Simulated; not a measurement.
## Run report: AlH$_{4}$F, geometry relaxation

- system: AlH$_{4}$F
- method: RKS r2SCAN-D4/def2-SVP

The input holds or restrains some coordinates. It belongs to a series of runs on one base structure; here: pulled along the bonds that form and break, towards end B. Figures and captions count atoms from 1; the log counts them from 0 in places.

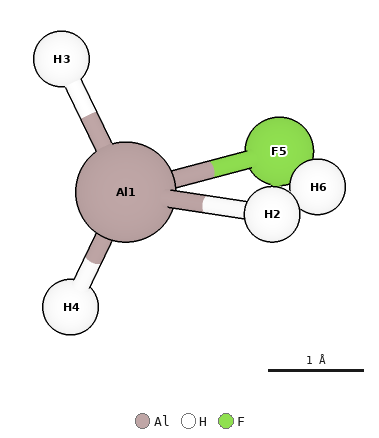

**Figure 1.** The structure as given in the input (ball-and-stick view, seen at a tilt; atoms are numbered from 1 in the order of the input). Sticks mark near contacts. Bond lengths as drawn: Al–F 1.99 Å and Al–H 1.56 to 1.91 Å.

Input file:
```yaml
crystal:
  periodic: [false, false, false]
  atoms:
    - { symbol: Al, position_ang: [0.0, 0.0, 0.0] }
    - { symbol: H, position_ang: [0.0, 0.0, 1.91] }
    - { symbol: H, position_ang: [1.351, 0.0, -0.78] }
    - { symbol: H, position_ang: [-1.351, 0.0, -0.78] }
    - { symbol: F, position_ang: [0.0832, -1.8866, 0.6275] }
    - { symbol: H, position_ang: [0.0446, -1.0119, 1.7645] }
basis:
  gaussian: { orbitals: def2-SVP }
hamiltonian:
  xc: r2scan
  dispersion: d4
relax:
  f_tol: 0.15
  max_steps: 25
  restrain:
    - { distance: [0, 4], at: 1.69, k: 30.0 }
    - { distance: [5, 1], at: 0.66, k: 30.0 }
    - { distance: [0, 1], at: 2.76, k: 30.0 }
    - { distance: [5, 4], at: 2.12, k: 30.0 }
output:
  orbitals: {}
```

Launched with:
```bash
dft run input.yaml --threads 1 --pin off --max-ram 2048MiB --backend cpu --events-out ev --progress --plain --runs-dir out
```

The program's output:
```
The last accepted step is kept in [file] (removed where the run ends without a failure and the disk answers)
Engine: dft, aarch64-unknown-linux-gnu
Functional definition: r2SCAN
  parameter k0 = 0.174
  parameter k1 = 0.065
  parameter a1 = 4.9479
  exchange = r2scan_x(k0 = k0, k1 = k1, a1 = a1)
  correlation = r2scan_c
573 factors; their error is unknown
mean field evaluation 1: about -9369.3454 eV, gradient 3.4e1 eV
mean field evaluation 2: about -9355.1054 eV, gradient 9.6e1 eV
mean field evaluation 4: about -9371.5990 eV, gradient 1.9e0 eV
mean field evaluation 8: about -9371.5818 eV, gradient 3.6e-2 eV
mean field -9371.58180724 eV, -344.3992791299 hartree, gradient 4.0e-5 eV, S^2 0.000000; 0 other end points of the search recorded, 0 dependent functions left out
the calculation of the forces begins
reference -9371.58181795 eV, -344.3992795233 hartree; 13, 13 occupied and 39, 39 virtual orbitals, 573 factors
relax step   1: F+E_penalty+E_count = -9371.59708018 eV  Δ(F+E_penalty+E_count) = +0.000e0 eV  max|allowed force component| = 3.673e0 eV/Å  E_restraint = 21.20412939 eV  max|allowed force component, restraints' pulls added| = 2.454e1 eV/Å  Δτ_max = 0.0000 Å  (23 SCF iters, accepted)
  distance Al 0 - F 4 = 1.9900 Å
  distance H 5 - H 1 = 1.0233 Å
  distance Al 0 - H 1 = 1.9100 Å
  distance H 5 - F 4 = 1.4350 Å
these checks for a lower state are left out or cut short: starts, cluster_reference, orbital_swaps, neighbouring_geometries, increment
573 factors; their error is unknown
mean field evaluation 16: about -9372.1566 eV, gradient 1.4e0 eV
mean field -9372.13748728 eV, -344.4196999944 hartree, gradient 2.7e-5 eV, S^2 0.000000; 0 other end points of the search recorded, 0 dependent functions left out
the calculation of the forces begins
reference -9372.13749829 eV, -344.4197003994 hartree; 13, 13 occupied and 39, 39 virtual orbitals, 573 factors
relax step   2: F+E_penalty+E_count = -9372.15112455 eV  Δ(F+E_penalty+E_count) = -5.540e-1 eV  max|allowed force component| = 4.658e0 eV/Å  E_restraint = 7.97860430 eV  max|allowed force component, restraints' pulls added| = 1.416e1 eV/Å  Δτ_max = 0.1950 Å  (29 SCF iters, accepted)
  distance Al 0 - F 4 = 1.9019 Å
  distance H 5 - H 1 = 0.8368 Å
  distance Al 0 - H 1 = 2.2425 Å
  distance H 5 - F 4 = 1.6864 Å
these checks for a lower state are left out or cut short: starts, cluster_reference, orbital_swaps, neighbouring_geometries, increment
573 factors; their error is unknown
mean field -9372.81710063 eV, -344.4446753247 hartree, gradient 2.4e-5 eV, S^2 0.000000; 0 other end points of the search recorded, 0 dependent functions left out
the calculation of the forces begins
reference -9372.81711178 eV, -344.4446757343 hartree; 13, 13 occupied and 39, 39 virtual orbitals, 573 factors
relax step   3: F+E_penalty+E_count = -9372.83038024 eV  Δ(F+E_penalty+E_count) = -6.793e-1 eV  max|allowed force component| = 3.420e0 eV/Å  E_restraint = 1.25762363 eV  max|allowed force component, restraints' pulls added| = 7.401e0 eV/Å  Δτ_max = 0.1948 Å  (30 SCF iters, accepted)
  distance Al 0 - F 4 = 1.7625 Å
  distance H 5 - H 1 = 0.7134 Å
  distance Al 0 - H 1 = 2.5218 Å
  distance H 5 - F 4 = 1.9823 Å
these checks for a lower state are left out or cut short: starts, cluster_reference, orbital_swaps, neighbouring_geometries, increment
573 factors; their error is unknown
mean field evaluation 32: about -9373.2146 eV, gradient 1.8e-1 eV
mean field -9373.18671228 eV, -344.4582583020 hartree, gradient 6.0e-6 eV, S^2 0.000000; 0 other end points of the search recorded, 0 dependent functions left out
the calculation of the forces begins
reference -9373.18672343 eV, -344.4582587119 hartree; 13, 13 occupied and 39, 39 virtual orbitals, 573 factors
relax step   4: F+E_penalty+E_count = -9373.20000930 eV  Δ(F+E_penalty+E_count) = -3.696e-1 eV  max|allowed force component| = 2.358e0 eV/Å  E_restraint = 0.04342775 eV  max|allowed force component, restraints' pulls added| = 1.411e0 eV/Å  Δτ_max = 0.1943 Å  (25 SCF iters, accepted)
  distance Al 0 - F 4 = 1.6706 Å
  distance H 5 - H 1 = 0.7039 Å
  distance Al 0 - H 1 = 2.7359 Å
  distance H 5 - F 4 = 2.1168 Å
these checks for a lower state are left out or cut short: starts, cluster_reference, orbital_swaps, neighbouring_geometries, increment
573 factors; their error is unknown
mean field -9373.26294439 eV, -344.4610597805 hartree, gradient 1.4e-5 eV, S^2 0.000000; 0 other end points of the search recorded, 0 dependent functions left out
the calculation of the forces begins
reference -9373.26295546 eV, -344.4610601873 hartree; 13, 13 occupied and 39, 39 virtual orbitals, 573 factors
relax step   5: F+E_penalty+E_count = -9373.27628257 eV  Δ(F+E_penalty+E_count) = -7.627e-2 eV  max|allowed force component| = 1.996e0 eV/Å  E_restraint = 0.04355075 eV  max|allowed force component, restraints' pulls added| = 8.612e-1 eV/Å  Δτ_max = 0.1164 Å  (24 SCF iters, accepted)
  distance Al 0 - F 4 = 1.6770 Å
  distance H 5 - H 1 = 0.7094 Å
  distance Al 0 - H 1 = 2.7428 Å
  distance H 5 - F 4 = 2.1195 Å
these checks for a lower state are left out or cut short: starts, cluster_reference, orbital_swaps, neighbouring_geometries, increment
573 factors; their error is unknown
mean field -9373.31244349 eV, -344.4628788391 hartree, gradient 1.7e-5 eV, S^2 0.000000; 0 other end points of the search recorded, 0 dependent functions left out
the calculation of the forces begins
reference -9373.31245457 eV, -344.4628792459 hartree; 13, 13 occupied and 39, 39 virtual orbitals, 573 factors
relax step   6: F+E_penalty+E_count = -9373.32575178 eV  Δ(F+E_penalty+E_count) = -4.947e-2 eV  max|allowed force component| = 1.026e0 eV/Å  E_restraint = 0.08664584 eV  max|allowed force component, restraints' pulls added| = 1.148e0 eV/Å  Δτ_max = 0.1198 Å  (25 SCF iters, accepted)
  distance Al 0 - F 4 = 1.6854 Å
  distance H 5 - H 1 = 0.7351 Å
  distance Al 0 - H 1 = 2.7508 Å
  distance H 5 - F 4 = 2.1260 Å
these checks for a lower state are left out or cut short: starts, cluster_reference, orbital_swaps, neighbouring_geometries, increment
573 factors; their error is unknown
mean field -9373.29916267 eV, -344.4623907779 hartree, gradient 1.6e-5 eV, S^2 0.000000; 0 other end points of the search recorded, 0 dependent functions left out
the calculation of the forces begins
reference -9373.29917375 eV, -344.4623911850 hartree; 13, 13 occupied and 39, 39 virtual orbitals, 573 factors
relax step   7: F+E_penalty+E_count = -9373.31249413 eV  Δ(F+E_penalty+E_count) = +1.326e-2 eV  max|allowed force component| = 1.600e0 eV/Å  E_restraint = 0.05506675 eV  max|allowed force component, restraints' pulls added| = 8.018e-2 eV/Å  Δτ_max = 0.0917 Å  (25 SCF iters, accepted)
  distance Al 0 - F 4 = 1.6844 Å
  distance H 5 - H 1 = 0.7194 Å
  distance Al 0 - H 1 = 2.7566 Å
  distance H 5 - F 4 = 2.1298 Å
573 factors; their error is unknown
mean field evaluation 64: about -9373.3248 eV, gradient 8.3e-1 eV
```

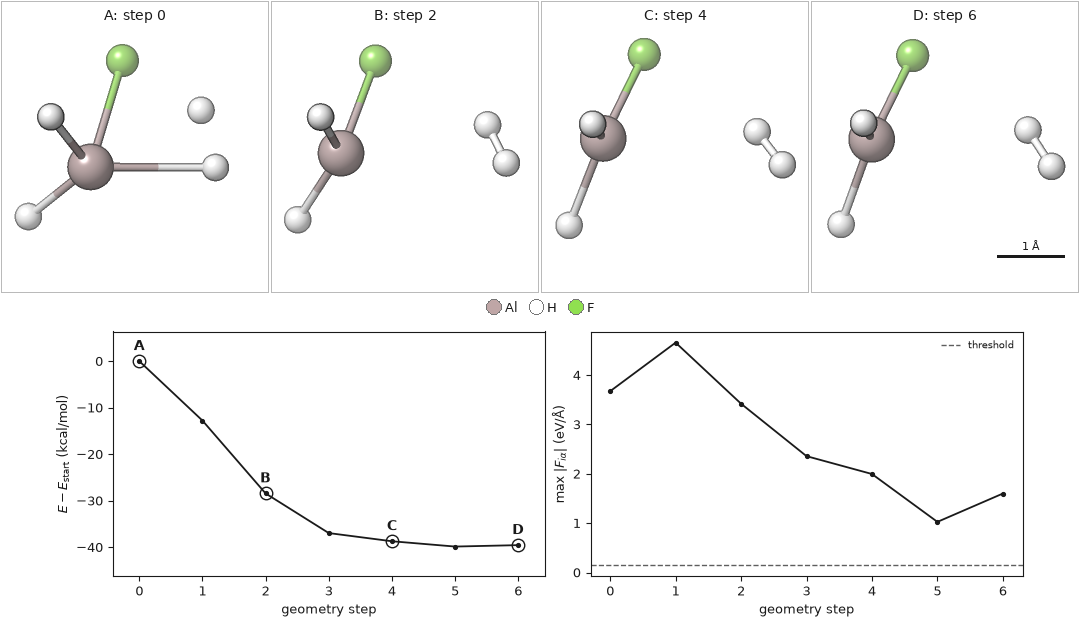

**Figure 2.** Frames of the restrained relaxation (ball-and-stick view, seen at a tilt) above the curves, on which the letters mark them (the first geometry is step 0 here and step 1 in the log).

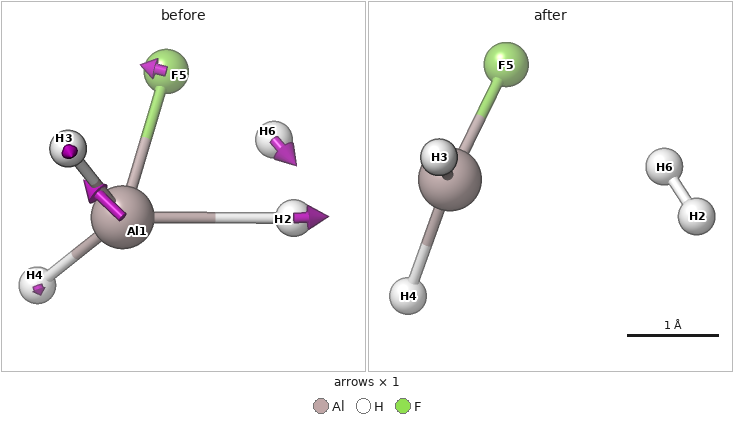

**Figure 3.** Before (left) and after (right) the restrained relaxation, at one scale (ball-and-stick view, seen at a tilt). The pink arrows give the displacements, at true length. Over 6 geometry steps the energy falls by 39.6 kcal/mol. Largest force component: 3.7 eV/Å at the start, 1.6 eV/Å at the end. Al1 moves most after the best rigid fit: 0.64 Å. Largest moves by element: Al 0.64 Å, H 0.42 Å, F 0.31 Å. Distances before and after: Al1–H2 1.910 → 2.757 Å, Al1–F5 1.990 → 1.684 Å, H2–H6 1.023 → 0.719 Å, Al1–H3 1.560 → 1.577 Å. New bonds form: H2–H6 (1.02 → 0.72 Å). Among the angles that change: H3–Al1–F5 97.0° → 116.7°, H4–Al1–F5 101.2° → 116.8°, H3–Al1–H4 120.0° → 126.5°. (Atoms are counted from 1 in the order of the input.)

```
mean field -9373.29916267 eV, -344.4623907779 hartree, gradient 1.5e-5 eV, S^2 0.000000; 1 other end points of the search recorded, 0 dependent functions left out
the calculation of the forces begins
reference -9373.29917375 eV, -344.4623911850 hartree; 13, 13 occupied and 39, 39 virtual orbitals, 573 factors
Total energy: -9373.31250520 eV, -344.4628811068 hartree
Atom 0 at     0.020059    -0.480780    -0.406033 Å, force     0.007695    -0.210488     0.214633 eV/Å
Atom 1 at     0.010808    -0.030382     2.313550 Å, force    -0.044454     1.599946     0.681651 eV/Å
Atom 2 at     1.415871     0.165680    -0.751384 Å, force     0.017318     0.014912    -0.007017 eV/Å
Atom 3 at    -1.399209     0.120177    -0.736895 Å, force    -0.020350     0.012539    -0.007608 eV/Å
Atom 4 at     0.050008    -1.997329     0.326339 Å, force    -0.002698     0.050073    -0.290808 eV/Å
Atom 5 at     0.030263    -0.675866     1.996424 Å, force     0.042489    -1.466982    -0.590851 eV/Å
Dipole moment:    -0.005236     0.245813    -0.060128 e Å
```

Trajectory as extended XYZ (Å, eV, eV/Å), 7 frames, from step=1 to step=7:
```
6
Properties=species:S:1:pos:R:3:forces:R:3 step=1 energy=-9371.59708
Al    0.0000    0.0000    0.0000    0.1910  -3.6734   0.5365
H     0.0000    0.0000    1.9100    0.0452  -0.9821  -0.2246
H     1.3510    0.0000   -0.7800    0.4801   0.8301   0.1922
H    -1.3510    0.0000   -0.7800   -0.4996   0.7169   0.2522
F     0.0832   -1.8866    0.6275   -0.1650   1.8681   0.5565
H     0.0446   -1.0119    1.7645   -0.0517   1.2404  -1.3128
6
Properties=species:S:1:pos:R:3:forces:R:3 step=2 energy=-9372.15113
Al    0.0039   -0.1021   -0.1481    0.1524  -4.6579   1.2138
H     0.0028   -0.0640    2.0941    0.0263  -0.5859  -0.1820
H     1.3683    0.0092   -0.7869    1.0723   0.9934  -0.1554
H    -1.3675    0.0077   -0.7855   -1.0077   0.8588  -0.0426
F     0.0820   -1.8839    0.5125   -0.1902   2.1624  -0.7744
H     0.0382   -0.8654    1.8558   -0.0531   1.2294  -0.0595
6
Properties=species:S:1:pos:R:3:forces:R:3 step=3 energy=-9372.83038
Al    0.0078   -0.2445   -0.2810    0.0655  -3.4200   0.7367
H     0.0037   -0.0813    2.2355   -0.0967   2.1771   0.8000
H     1.3970    0.0335   -0.7928    1.0278   0.9451  -0.2043
H    -1.3935    0.0286   -0.7882   -0.9112   0.7844  -0.0825
F     0.0793   -1.8810    0.3693   -0.1672   1.3301  -0.5604
H     0.0335   -0.7538    1.9992    0.0818  -1.8168  -0.6895
6
Properties=species:S:1:pos:R:3:forces:R:3 step=4 energy=-9373.20001
Al    0.0071   -0.4061   -0.3888    0.2250  -0.0289  -0.4446
H     0.0033   -0.0606    2.3252   -0.1041   2.3576   0.8917
H     1.4940    0.1105   -0.8066   -0.6745   0.0920   0.1844
H    -1.4784    0.0891   -0.7913    0.5306   0.0626   0.1870
F     0.0691   -1.9136    0.3286   -0.0737  -0.3282  -0.0322
H     0.0327   -0.7179    2.0750    0.0967  -2.1552  -0.7863
6
Properties=species:S:1:pos:R:3:forces:R:3 step=5 energy=-9373.27628
Al    0.0152   -0.4986   -0.3810    0.0522   0.3406  -0.1839
H     0.0396   -0.0466    2.3242    0.0927   1.9957   0.9437
H     1.4133    0.1840   -0.7662   -0.2444  -0.1765   0.1333
H    -1.4040    0.1409   -0.7657    0.2416  -0.2076   0.1528
F     0.0621   -2.0095    0.3451   -0.0476  -0.0909  -0.2105
H     0.0016   -0.6688    1.9856   -0.0944  -1.8614  -0.8353
6
Properties=species:S:1:pos:R:3:forces:R:3 step=6 energy=-9373.32575
Al    0.0135   -0.4681   -0.4130    0.0551  -0.2073   0.1647
H    -0.0293   -0.0320    2.3027   -0.1221   1.0257   0.3466
H     1.4225    0.1608   -0.7790   -0.0999  -0.0136   0.0366
H    -1.4072    0.1306   -0.7734    0.0647  -0.0196   0.0410
F     0.0456   -1.9730    0.3450   -0.0089   0.0577  -0.3281
H     0.0826   -0.7167    2.0597    0.1112  -0.8428  -0.2607
6
Properties=species:S:1:pos:R:3:forces:R:3 step=7 energy=-9373.31249
Al    0.0201   -0.4808   -0.4060    0.0077  -0.2105   0.2146
H     0.0108   -0.0304    2.3136   -0.0445   1.5999   0.6817
H     1.4159    0.1657   -0.7514    0.0173   0.0149  -0.0070
H    -1.3992    0.1202   -0.7369   -0.0204   0.0125  -0.0076
F     0.0500   -1.9973    0.3263   -0.0027   0.0501  -0.2908
H     0.0303   -0.6759    1.9964    0.0425  -1.4670  -0.5909
```

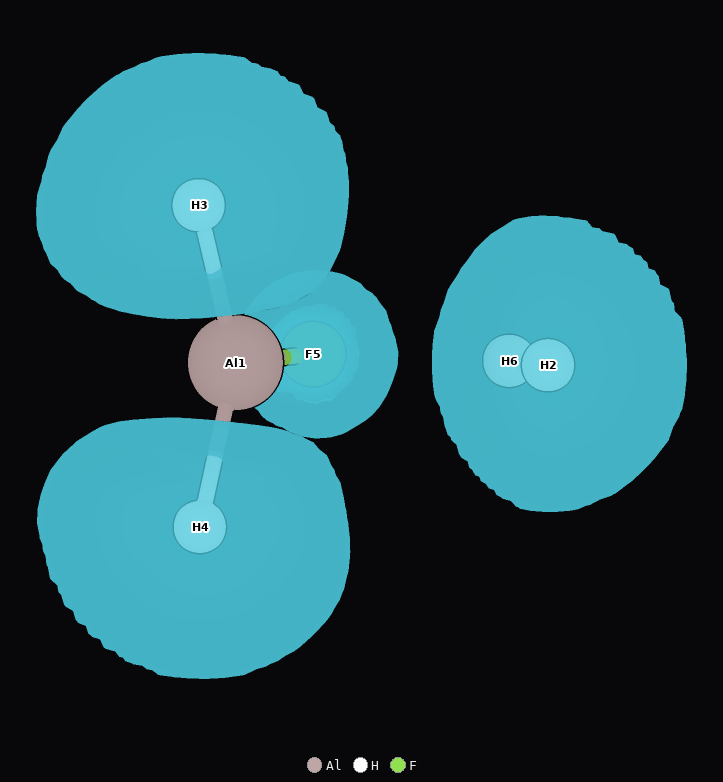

**Figure 4.** Isosurface of the ELF at 0.8 (cyan), seen at a tilt. Only the valence region is drawn (cores and ρ < 0.01 e/Å³ removed). Along the contacts the grid gives the following. Al1···H6 (2.41 Å): the ELF is only about 0.10 between them (a non-bonded, intermolecular contact). Al–F (1.68 Å): the ELF peaks at about 0.85 in the valence shell of F, 0.6 Å from its nucleus, and is about 0.25 at the midpoint.

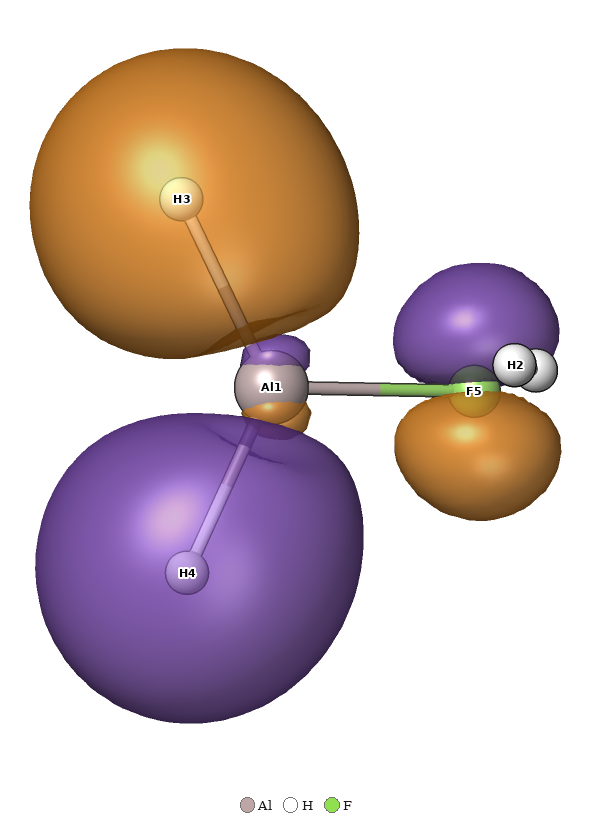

**Figure 5.** The HOMO at ±0.1 Å⁻³ᐟ² (orange and purple are the two phases), seen at a tilt. Its weight (Hirshfeld) is mainly on Al1 (30 %), H3 (30 %), H4 (30 %) and F5 (10 %). Its energy is −7.71 eV.

Results in brief:

| quantity | value |
| --- | --- |
| outcome | converged under the restraints of the input |
| total energy | −9373.3125 eV |
| mean-field energy | −9373.2992 eV |
| largest force (length of the vector) at the end, held atoms and coordinates included | 1.740 eV/Å |
| hardware | 1 thread of Arm Neoverse V1, 24 GiB of memory available, shared host |
| wall time | 15 s |
| peak memory | 0.12 GiB |
